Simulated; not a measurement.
**Run report: Si2NO2, geometry relaxation (part 1 of 2)**

The run: geometry relaxation of Si2NO2 (slab, 5 atoms in the cell). Method and program: DFT PBE+D3(BJ), scalar-relativistic, plane waves, PAW, PAW set soft_1.

The run did not end well. The input holds or restrains some coordinates. Forces given for the steps count only the free coordinates. Figures and captions count atoms from 1; the log counts them from 0 in places.

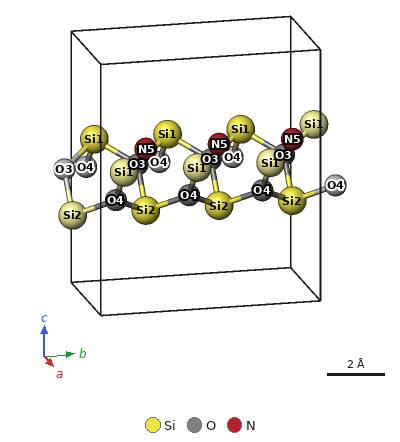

*The input geometry (ball-and-stick view of the 1 × 3 repeat of the cell, with the vacuum cut short, seen slightly off an axis; neighbours outside the cell are drawn fainter; atoms are numbered from 1 in the order of the input). An atom can appear more than once, as a periodic image.*

## The input
```yaml
crystal:
  lattice:
    - [4.434821869, 0.0, 0.0]
    - [0.0, 2.6747403133, 0.0]
    - [0.0, 0.0, 17.6071914814]
  atoms:
    - { symbol: Si, position: [0.1679831653, 0.25, 0.3468577875] }
    - { symbol: Si, position: [0.6679831653, 0.75, 0.2271799] }
    - { symbol: O, position: [0.3920168347, 0.75, 0.3044830721] }
    - { symbol: O, position: [0.8920168347, 0.25, 0.2695546154] }
    - { symbol: "N", position: [0.6679831653, 0.75, 0.3558817953], spin: 3.0 }
basis:
  ecutwfc: 420
kpoints:
  mp_grid: { grid: [6, 10, 1] }
hamiltonian:
  xc: pbe
  pseudopotentials: { kind: paw, paw: { folder: soft_1 } }
  dispersion: d3bj
scf:
  occupations: { method: gaussian, width: 0.05 }
output:
  forces: true
  eigenvalues: true
  populations: true
magnetization:
  spin_polarized: true
relax:
  adjacent_minimum: "off"
  f_tol: 0.025
  max_steps: 16
  constraints: [{ sites: [0, 1, 2, 3] }, { sites: [4], fix: xy }]
efield:
  axis: 3
  dipole_correction: true
  ramp_width: 0.04
```

Launch command:
```bash
dft run input.yaml --threads 1 --pin off --max-ram 3072MiB --backend cpu --events-out ev --progress --plain --runs-dir out
```

## The program's output
```
Engine: dft, aarch64-unknown-linux-gnu
Pseudopotentials: kind: paw
Pseudopotential: Si, paw, valence charge 4, recommended cutoff 420 eV (normal), [file]
Pseudopotential: O, paw, valence charge 6, recommended cutoff 420 eV (normal), [file]
Pseudopotential: N, paw, valence charge 5, recommended cutoff 420 eV (normal), [file]
Functional definition: PBE
  parameter kappa = 0.804
  parameter beta = 0.06672455060314922
  exchange = pbe_x(kappa = kappa, mu = beta*pi^2/3)
  correlation = pbe_c(beta = beta)
Crystal: 5 atoms, lattice volume = 208.856 Å³
Basis set: ecut = 420 eV, 4149 PW (Γ), exchange–correlation on 60×36×240 points (8 copies of the dense FFT grid, shifted against one another)
Bands: 19, of which v1, the nominal top of the filled ones, is band 13 counted from 1 (12 counted from 0)
Symmetry: 2 space group operations
k-points: 24 of 60 (time reversal used)
Non-local potential: Si, projectors of the file, l = 0: 2, l = 1: 2, l = 2: 1
Non-local potential: O, projectors of the file, l = 0: 2, l = 1: 2, l = 2: 1
Non-local potential: N, projectors of the file, l = 0: 2, l = 1: 2, l = 2: 1
PAW form: soft (Blöchl's): semilocal exchange-correlation on the pseudo side does not see the compensation charge
PAW one-centre angular grid: Si, 110 points (default); XC on 64 Gauss nodes
PAW one-centre angular grid: O, 110 points (default); XC on 64 Gauss nodes
PAW one-centre angular grid: N, 110 points (default); XC on 64 Gauss nodes
Initial density: superposition of atomic densities (neutral atoms: chi_scale 0, normalization atom)
Starting moments: Σ|m| = 3 μB on 1 of 5 sites
Initial wavefunctions: pseudopotential atomic-orbital guess
Functional: x = pbe(κ = 0.804, μ = 0.2195149727645171), c = pbe(β = 0.06672455060314922)
SCF iter   1: F=—  HF=-2785.119210 eV  |F-HF|=—  |Δ(HF+E_count)|=         —  Δρ=4.81e-2 (↑4.16e-2 ↓4.81e-2)  dr2=8.13e0  dr2_m=1.72e0  M=1.000 μB ∫|m|=1.304 μB  β_m=0.30  ethr=3.10e-3  p=0.000 e·Å  D=1.11e-8 V/Å  ΔV_dip=-0.00 eV  dr2_dipole=1.19e-1  V_vac-E_F(+/−)=5.77/5.77 eV  ⟨swp⟩=9.7  Hψ=6892  notcnv=0
efield: sawtooth ramp at fractional position 0.7715 (placed from the atoms, in the widest stretch of the axis that holds none; the zero of the levels goes with the place), width 0.0400; the density the first Hamiltonian is built on has a dipole p = 0.000 e·Å; the dipole correction subtracts the counter field D = 1.11e-8 V/Å, which shifts the + side's vacuum level by -0.00 eV against the − side's; the planar-averaged density in the ramp window peaks in size at 1.7e-6 e/Å³
preconditioner: auto → Resta (q_TF=auto, 1.915 Å⁻¹)  ε∞=2.0  [insulator: Δε(μ)=0.094 eV  Ē_g=11.818 eV  σ=0.050 eV  W_gap=0.77  n_scr=24 (ndim 8)  ℏωp=11.8 eV  f_vac=0.640  D(μ)=0.34/eV (n_scr^D=2)  ε∞_Penn≈2.0  vacuum switching on, ρ_ref=1.0e-2 e/Å³]
spin=Collinear: Resta preconditioning applied to the charge; magnetization (m = ρ↑ − ρ↓) channel mixes plain (no charge-response kernel on spin).
SCF iter   2: F=—  HF=-2783.880330 eV  |F-HF|=—  |Δ(HF+E_count)|=    1.24e0  Δρ=2.58e-2 (↑2.58e-2 ↓2.57e-2)  dr2=1.08e0  dr2_m=9.06e-1  M=1.000 μB ∫|m|=1.306 μB  β_m=0.30  ethr=3.10e-3  p=-0.083 e·Å  D=-7.18e-2 V/Å  ΔV_dip=1.26 eV  dr2_dipole=1.23e-3  V_vac-E_F(+/−)=5.77/4.50 eV  ⟨swp⟩=3.7  Hψ=2647  notcnv=0  defer=85  κ⁻¹=1.0e0(r=1)
SCF iter   3: F=—  HF=-2783.997353 eV  |F-HF|=—  |Δ(HF+E_count)|=   1.17e-1  Δρ=1.85e-2 (↑1.85e-2 ↓1.81e-2)  dr2=2.96e-1  dr2_m=5.16e-1  M=1.000 μB ∫|m|=1.242 μB  β_m=0.30  ethr=3.10e-3  p=-0.071 e·Å  D=-6.15e-2 V/Å  ΔV_dip=1.08 eV  dr2_dipole=3.47e-3  V_vac-E_F(+/−)=5.67/4.59 eV  ⟨swp⟩=3.0  Hψ=1969  notcnv=0  defer=93  κ⁻¹=4.8e-2(r=2)
SCF iter   4: F=—  HF=-2784.133330 eV  |F-HF|=—  |Δ(HF+E_count)|=   1.36e-1  Δρ=1.37e-2 (↑1.37e-2 ↓1.21e-2)  dr2=6.73e-2  dr2_m=2.87e-1  M=1.000 μB ∫|m|=1.203 μB  β_m=0.30  ethr=1.19e-3  p=-0.090 e·Å  D=-7.77e-2 V/Å  ΔV_dip=1.37 eV  dr2_dipole=1.01e-3  V_vac-E_F(+/−)=5.82/4.45 eV  ⟨swp⟩=2.8  Hψ=1401  notcnv=0  defer=93  κ⁻¹=2.1e-2(r=3)
SCF iter   5: F=—  HF=-2784.226301 eV  |F-HF|=—  |Δ(HF+E_count)|=   9.30e-2  Δρ=9.63e-3 (↑9.63e-3 ↓9.17e-3)  dr2=9.98e-3  dr2_m=1.65e-1  M=1.000 μB ∫|m|=1.163 μB  β_m=0.30  ethr=2.69e-4  p=-0.085 e·Å  D=-7.38e-2 V/Å  ΔV_dip=1.30 eV  dr2_dipole=1.69e-4  V_vac-E_F(+/−)=5.79/4.49 eV  ⟨swp⟩=3.1  Hψ=1766  notcnv=0  defer=94  κ⁻¹=8.6e-4(r=4)
SCF iter   6: F=—  HF=-2784.280612 eV  |F-HF|=—  |Δ(HF+E_count)|=   5.43e-2  Δρ=7.11e-3 (↑6.99e-3 ↓7.11e-3)  dr2=1.11e-3  dr2_m=9.49e-2  M=1.000 μB ∫|m|=1.137 μB  β_m=0.30  ethr=3.99e-5  p=-0.090 e·Å  D=-7.79e-2 V/Å  ΔV_dip=1.37 eV  dr2_dipole=2.94e-5  V_vac-E_F(+/−)=5.78/4.41 eV  ⟨swp⟩=2.5  Hψ=1732  notcnv=0  defer=94  κ⁻¹=8.1e-5(r=5)
SCF iter   7: F=—  HF=-2784.310965 eV  |F-HF|=—  |Δ(HF+E_count)|=   3.04e-2  Δρ=5.45e-3 (↑5.39e-3 ↓5.45e-3)  dr2=5.58e-4  dr2_m=5.62e-2  M=1.000 μB ∫|m|=1.119 μB  β_m=1.20  ethr=4.46e-6  p=-0.088 e·Å  D=-7.60e-2 V/Å  ΔV_dip=1.34 eV  dr2_dipole=5.78e-5  V_vac-E_F(+/−)=5.77/4.43 eV  ⟨swp⟩=3.0  Hψ=1765  notcnv=0  defer=92
Mixer restart at iter 7: flushing history
spin-set hold released at iteration 7 (site moments contracting): the magnetisation degrees of freedom join the quasi-Newton model from the next iteration; the mixer history was flushed
SCF iter   8: F=—  HF=-2784.346570 eV  |F-HF|=—  |Δ(HF+E_count)|=   3.56e-2  Δρ=9.79e-4 (↑6.50e-4 ↓9.79e-4)  dr2=2.39e-3  dr2_m=9.64e-4  M=1.000 μB ∫|m|=1.075 μB  β_m=1.20  ethr=2.23e-6  p=-0.090 e·Å  D=-7.76e-2 V/Å  ΔV_dip=1.37 eV  dr2_dipole=1.19e-4  V_vac-E_F(+/−)=5.83/4.46 eV  ⟨swp⟩=3.9  Hψ=2502  notcnv=0  defer=92  κ⁻¹=1.0e0(r=1)
density mixer auto → broyden: gapped, with many states about μ (density of states about μ 0.56 of a free-electron gas's, 24 screened modes)
SCF iter   9: F=—  HF=-2784.349523 eV  |F-HF|=—  |Δ(HF+E_count)|=   2.95e-3  Δρ=3.42e-4 (↑3.39e-4 ↓3.42e-4)  dr2=5.49e-4  dr2_m=4.69e-5  M=1.000 μB ∫|m|=1.067 μB  β_m=1.20  ethr=2.23e-6  p=-0.092 e·Å  D=-7.98e-2 V/Å  ΔV_dip=1.41 eV  dr2_dipole=3.61e-5  V_vac-E_F(+/−)=5.83/4.43 eV  ⟨swp⟩=2.6  Hψ=1773  notcnv=0  defer=91  κ⁻¹=6.5e-2(r=2)
SCF iter  10: F=—  HF=-2784.351476 eV  |F-HF|=—  |Δ(HF+E_count)|=   1.95e-3  Δρ=2.47e-4 (↑2.13e-4 ↓2.47e-4)  dr2=2.32e-4  dr2_m=1.05e-5  M=1.000 μB ∫|m|=1.064 μB  β_m=1.20  ethr=2.19e-6  p=-0.091 e·Å  D=-7.87e-2 V/Å  ΔV_dip=1.38 eV  dr2_dipole=2.73e-6  V_vac-E_F(+/−)=5.83/4.44 eV  ⟨swp⟩=2.1  Hψ=1281  notcnv=0  defer=91  κ⁻¹=4.1e-3(r=3)
SCF iter  11: F=—  HF=-2784.353317 eV  |F-HF|=—  |Δ(HF+E_count)|=   1.84e-3  Δρ=1.27e-4 (↑1.27e-4 ↓1.23e-4)  dr2=6.14e-5  dr2_m=1.96e-6  M=1.000 μB ∫|m|=1.062 μB  β_m=1.20  ethr=9.29e-7  p=-0.091 e·Å  D=-7.89e-2 V/Å  ΔV_dip=1.39 eV  dr2_dipole=1.06e-8  V_vac-E_F(+/−)=5.83/4.44 eV  ⟨swp⟩=2.0  Hψ=1376  notcnv=0  defer=91  κ⁻¹=7.0e-4(r=4)
SCF iter  12: F=—  HF=-2784.354195 eV  |F-HF|=—  |Δ(HF+E_count)|=   8.79e-4  Δρ=2.60e-5 (↑2.60e-5 ↓2.27e-5)  dr2=2.72e-6  dr2_m=2.07e-7  M=1.000 μB ∫|m|=1.059 μB  β_m=1.20  ethr=6.25e-8  p=-0.091 e·Å  D=-7.90e-2 V/Å  ΔV_dip=1.39 eV  dr2_dipole=2.35e-8  V_vac-E_F(+/−)=5.83/4.44 eV  ⟨swp⟩=13.8  Hψ=7056  notcnv=0  κ⁻¹=9.3e-5(r=5)
SCF iter  13: F=-2784.354235 eV  HF=-2784.354229 eV  |F-HF|=5.72e-6  |Δ(HF+E_count)|=   3.35e-5  Δρ=1.35e-5 (↑1.35e-5 ↓1.26e-5)  dr2=7.63e-7  dr2_m=2.61e-8  M=1.000 μB ∫|m|=1.059 μB  ethr=1.09e-8  p=-0.091 e·Å  D=-7.90e-2 V/Å  ΔV_dip=1.39 eV  dr2_dipole=8.54e-9  V_vac-E_F(+/−)=5.83/4.44 eV  ⟨swp⟩=6.5  Hψ=4042  notcnv=0
SCF 1 converged in 13 iterations: F = -2784.354235 eV  dr2 = 7.63e-7
  greatest PAW one-centre occupation: 0.872 electrons in one spin orbital (limit 2), on the O atom at site 2 (counted from 0), in its partial waves of l = 0
relax step   1: F+E_penalty+E_count = -2784.35423457 eV  Δ(F+E_penalty+E_count) = +0.000e0 eV  max|allowed force component| = 4.119e0 eV/Å  Δτ_max = 0.0000 Å  (13 SCF iters, dr2 threshold 1.56e-5 eV, accepted)
Initial density: handed on by an earlier stage of this run
Starting moments: Σ|m| = 3 μB on 1 of 5 sites; this step starts from the density that it was given
Initial wavefunctions: those handed on with the density
iter 1 solved again at ethr=1.10e-3 eV; its pass at ethr=3.10e-3 eV (dr2=2.74e-1 eV) is discarded
SCF iter   1: F=—  HF=-2784.709083 eV  |F-HF|=—  |Δ(HF+E_count)|=         —  Δρ=1.38e-2 (↑1.38e-2 ↓8.81e-3)  dr2=2.66e-1  dr2_m=1.22e-1  M=0.936 μB ∫|m|=1.019 μB  β_m=1.20  ethr=1.10e-3  p=-0.091 e·Å  D=-7.90e-2 V/Å  ΔV_dip=1.39 eV  dr2_dipole=3.80e-3  V_vac-E_F(+/−)=5.69/4.30 eV  ⟨swp⟩=1.1  Hψ=4394  notcnv=0  defer=75
efield: sawtooth ramp at fractional position 0.7715 (handed on by an earlier solve), width 0.0400; the density the first Hamiltonian is built on has a dipole p = -0.091 e·Å; the dipole correction subtracts the counter field D = -7.90e-2 V/Å, which shifts the + side's vacuum level by +1.39 eV against the − side's; the planar-averaged density in the ramp window peaks in size at 4.1e-7 e/Å³
preconditioner: auto → Resta (q_TF=auto, 1.915 Å⁻¹)  ε∞=2.2  [insulator: Δε(μ)=0.068 eV  Ē_g=10.694 eV  σ=0.050 eV  W_gap=0.60  n_scr=24 (ndim 8)  ℏωp=11.8 eV  f_vac=0.654  D(μ)=1.21/eV (n_scr^D=4)  ε∞_Penn≈2.2  vacuum switching on, ρ_ref=8.3e-3 e/Å³]
spin=Collinear: Resta preconditioning applied to the charge; magnetization (m = ρ↑ − ρ↓) channel mixes plain (no charge-response kernel on spin).
SCF iter   2: F=—  HF=-2784.854188 eV  |F-HF|=—  |Δ(HF+E_count)|=   1.45e-1  Δρ=5.84e-3 (↑4.98e-3 ↓5.84e-3)  dr2=8.52e-2  dr2_m=5.17e-3  M=0.996 μB ∫|m|=1.054 μB  β_m=1.20  ethr=1.06e-3  p=-0.078 e·Å  D=-6.78e-2 V/Å  ΔV_dip=1.19 eV  dr2_dipole=9.50e-3  V_vac-E_F(+/−)=5.88/4.68 eV  ⟨swp⟩=2.4  Hψ=1584  notcnv=0  defer=75  κ⁻¹=1.0e0(r=1)
density mixer auto → broyden: gapped, with many states about μ (density of states about μ 0.63 of a free-electron gas's, 24 screened modes)
SCF iter   3: F=—  HF=-2784.857784 eV  |F-HF|=—  |Δ(HF+E_count)|=   3.60e-3  Δρ=3.96e-3 (↑3.74e-3 ↓3.96e-3)  dr2=2.41e-2  dr2_m=2.74e-4  M=0.980 μB ∫|m|=1.045 μB  β_m=1.20  ethr=3.41e-4  p=-0.095 e·Å  D=-8.19e-2 V/Å  ΔV_dip=1.44 eV  dr2_dipole=4.30e-5  V_vac-E_F(+/−)=5.93/4.49 eV  ⟨swp⟩=2.1  Hψ=1458  notcnv=0  defer=88  κ⁻¹=5.4e-2(r=2)
SCF iter   4: F=—  HF=-2784.862088 eV  |F-HF|=—  |Δ(HF+E_count)|=   4.30e-3  Δρ=2.30e-3 (↑2.30e-3 ↓2.25e-3)  dr2=8.16e-3  dr2_m=2.40e-5  M=0.984 μB ∫|m|=1.049 μB  β_m=1.20  ethr=9.62e-5  p=-0.094 e·Å  D=-8.12e-2 V/Å  ΔV_dip=1.43 eV  dr2_dipole=8.09e-6  V_vac-E_F(+/−)=5.95/4.52 eV  ⟨swp⟩=2.1  Hψ=1170  notcnv=0  defer=88  κ⁻¹=8.0e-3(r=3)
SCF iter   5: F=—  HF=-2784.864991 eV  |F-HF|=—  |Δ(HF+E_count)|=   2.90e-3  Δρ=4.82e-4 (↑4.07e-4 ↓4.82e-4)  dr2=4.18e-4  dr2_m=1.69e-5  M=0.984 μB ∫|m|=1.050 μB  β_m=1.20  ethr=3.26e-5  p=-0.095 e·Å  D=-8.22e-2 V/Å  ΔV_dip=1.45 eV  dr2_dipole=1.01e-6  V_vac-E_F(+/−)=5.96/4.51 eV  ⟨swp⟩=2.2  Hψ=1441  notcnv=0  defer=88  κ⁻¹=7.4e-4(r=4)
SCF iter   6: F=—  HF=-2784.865177 eV  |F-HF|=—  |Δ(HF+E_count)|=   1.85e-4  Δρ=2.01e-4 (↑1.94e-4 ↓2.01e-4)  dr2=1.10e-4  dr2_m=1.23e-6  M=0.984 μB ∫|m|=1.050 μB  β_m=1.20  ethr=1.67e-6  p=-0.095 e·Å  D=-8.21e-2 V/Å  ΔV_dip=1.45 eV  dr2_dipole=1.65e-7  V_vac-E_F(+/−)=5.96/4.51 eV  ⟨swp⟩=2.2  Hψ=1194  notcnv=0  defer=88  κ⁻¹=1.4e-4(r=5)
SCF iter   7: F=-2784.865199 eV  HF=-2784.865197 eV  |F-HF|=1.48e-6  |Δ(HF+E_count)|=   2.08e-5  Δρ=6.37e-5 (↑6.37e-5 ↓4.84e-5)  dr2=8.75e-6  dr2_m=7.87e-7  M=0.984 μB ∫|m|=1.050 μB  ethr=4.00e-7  p=-0.095 e·Å  D=-8.19e-2 V/Å  ΔV_dip=1.44 eV  dr2_dipole=4.67e-9  V_vac-E_F(+/−)=5.96/4.51 eV  ⟨swp⟩=11.9  Hψ=5471  notcnv=0
SCF 2 converged in 7 iterations: F = -2784.865199 eV  dr2 = 8.75e-6
relax step   2: F+E_penalty+E_count = -2784.86519893 eV  Δ(F+E_penalty+E_count) = -5.110e-1 eV  max|allowed force component| = 2.862e0 eV/Å  Δτ_max = 0.1469 Å  (7 SCF iters, dr2 threshold 1.00e-4 eV, accepted)
[... from here on the SCF iterations and repeated set-up lines of each step are left out, up to the last step ...]
SCF 3 converged in 9 iterations: F = -2785.300663 eV  dr2 = 1.72e-6
relax step   3: F+E_penalty+E_count = -2785.30066301 eV  Δ(F+E_penalty+E_count) = -4.355e-1 eV  max|allowed force component| = 1.621e0 eV/Å  Δτ_max = 0.1950 Å  (9 SCF iters, dr2 threshold 1.00e-4 eV, accepted)
SCF 4 converged in 10 iterations: F = -2785.533492 eV  dr2 = 8.41e-6
relax step   4: F+E_penalty+E_count = -2785.53349152 eV  Δ(F+E_penalty+E_count) = -2.328e-1 eV  max|allowed force component| = 1.531e0 eV/Å  Δτ_max = 0.1950 Å  (10 SCF iters, dr2 threshold 1.00e-4 eV, accepted)
SCF 5 converged in 9 iterations: F = -2785.836661 eV  dr2 = 1.67e-6
relax step   5: F+E_penalty+E_count = -2785.83666090 eV  Δ(F+E_penalty+E_count) = -3.032e-1 eV  max|allowed force component| = 1.355e0 eV/Å  Δτ_max = 0.1950 Å  (9 SCF iters, dr2 threshold 1.00e-4 eV, accepted)
SCF 6 converged in 7 iterations: F = -2786.022854 eV  dr2 = 4.62e-6
relax step   6: F+E_penalty+E_count = -2786.02285424 eV  Δ(F+E_penalty+E_count) = -1.862e-1 eV  max|allowed force component| = 5.026e-1 eV/Å  Δτ_max = 0.1950 Å  (7 SCF iters, dr2 threshold 1.00e-4 eV, accepted)
SCF 7 converged in 9 iterations: F = -2786.083936 eV  dr2 = 2.68e-6
relax step   7: F+E_penalty+E_count = -2786.08393589 eV  Δ(F+E_penalty+E_count) = -6.108e-2 eV  max|allowed force component| = 2.985e-1 eV/Å  Δτ_max = 0.1358 Å  (9 SCF iters, dr2 threshold 3.48e-5 eV, accepted)
SCF 8 converged in 7 iterations: F = -2786.120846 eV  dr2 = 5.10e-6
relax step   8: F+E_penalty+E_count = -2786.12084593 eV  Δ(F+E_penalty+E_count) = -3.691e-2 eV  max|allowed force component| = 5.792e-2 eV/Å  Δτ_max = 0.1950 Å  (7 SCF iters, dr2 threshold 1.23e-5 eV, accepted)
```

Time and hardware: the PBE+D3(BJ) relaxation behind this (5 atoms in its input) was stopped at its time limit after 3.4 min of wall time on one thread of Arm Neoverse V2, with a peak memory of 0.45 GiB. The host was shared with other jobs. The program was a development build.
